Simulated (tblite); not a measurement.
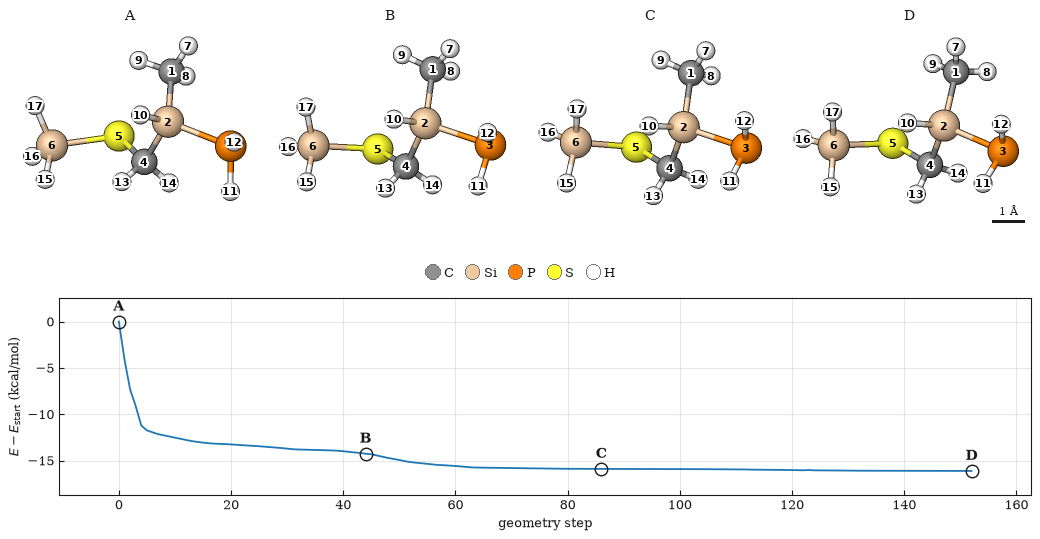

Frames of a relaxation of C2H11PSSi2, marked on the history of the run. Style: ball-and-stick. Shown at a tilt.

Computed with tblite, GFN2-xTB geometry optimisation, gas phase. 

Describe the path.

Over 152 geometry steps the energy falls by 16.1 kcal/mol. The atom that moves furthest after the best rigid fit is H11 (1.36 Å). Largest moves by element: H 1.36 Å, C 0.53 Å, Si 0.45 Å, S 0.43 Å, P 0.30 Å. Near-neighbour distances that change, for instance: P3–H12 1.471 → 1.381 Å, P3–H11 1.456 → 1.383 Å, C1–Si2 1.852 → 1.900 Å, Si2–P3 2.211 → 2.250 Å. Among the angles between lasting bonds that change: Si2–P3–H12 107.7° → 94.3°, H11–P3–H12 105.2° → 92.4°, Si2–P3–H11 106.8° → 95.4°. Among other motions, groups turn about Si2–P3 by about 45°, C4–S5 by about 35°, S5–Si6 by about 30°. From step 0 to 44: H11 moves most (0.60 Å), energy −14.3 kcal/mol. From step 44 to 86: H11 moves most (0.70 Å), energy −1.64 kcal/mol. From step 86 to 152: H atoms move most (0.64 Å), energy −0.22 kcal/mol.

```json
{"step": "0", "E − E(0), kcal/mol": "0.00"}
{"step": "1", "E − E(0), kcal/mol": "-4.07"}
{"step": "2", "E − E(0), kcal/mol": "-7.30"}
{"step": "3", "E − E(0), kcal/mol": "-9.11"}
{"step": "4", "E − E(0), kcal/mol": "-11.22"}
{"step": "5", "E − E(0), kcal/mol": "-11.74"}
{"step": "6", "E − E(0), kcal/mol": "-11.95"}
{"step": "7", "E − E(0), kcal/mol": "-12.14"}
{"step": "8", "E − E(0), kcal/mol": "-12.27"}
{"step": "9", "E − E(0), kcal/mol": "-12.41"}
{"step": "10", "E − E(0), kcal/mol": "-12.53"}
{"step": "17", "E − E(0), kcal/mol": "-13.17"}
{"step": "25", "E − E(0), kcal/mol": "-13.45"}
{"step": "32", "E − E(0), kcal/mol": "-13.80"}
{"step": "40", "E − E(0), kcal/mol": "-13.99"}
{"step": "47", "E − E(0), kcal/mol": "-14.58"}
{"step": "55", "E − E(0), kcal/mol": "-15.35"}
{"step": "62", "E − E(0), kcal/mol": "-15.70"}
{"step": "70", "E − E(0), kcal/mol": "-15.80"}
{"step": "77", "E − E(0), kcal/mol": "-15.86"}
{"step": "85", "E − E(0), kcal/mol": "-15.89"}
{"step": "92", "E − E(0), kcal/mol": "-15.90"}
{"step": "100", "E − E(0), kcal/mol": "-15.92"}
{"step": "107", "E − E(0), kcal/mol": "-15.94"}
{"step": "115", "E − E(0), kcal/mol": "-15.99"}
{"step": "122", "E − E(0), kcal/mol": "-16.04"}
{"step": "130", "E − E(0), kcal/mol": "-16.08"}
{"step": "137", "E − E(0), kcal/mol": "-16.10"}
{"step": "145", "E − E(0), kcal/mol": "-16.11"}
{"step": "152", "E − E(0), kcal/mol": "-16.12"}
```

The GFN2-xTB geometry optimisation behind this (17 atoms in its input) needed 1.4 s of wall time on one thread of Arm Neoverse V1, with a peak memory of 0.18 GiB. The host was shared with other jobs, which can slow a run.
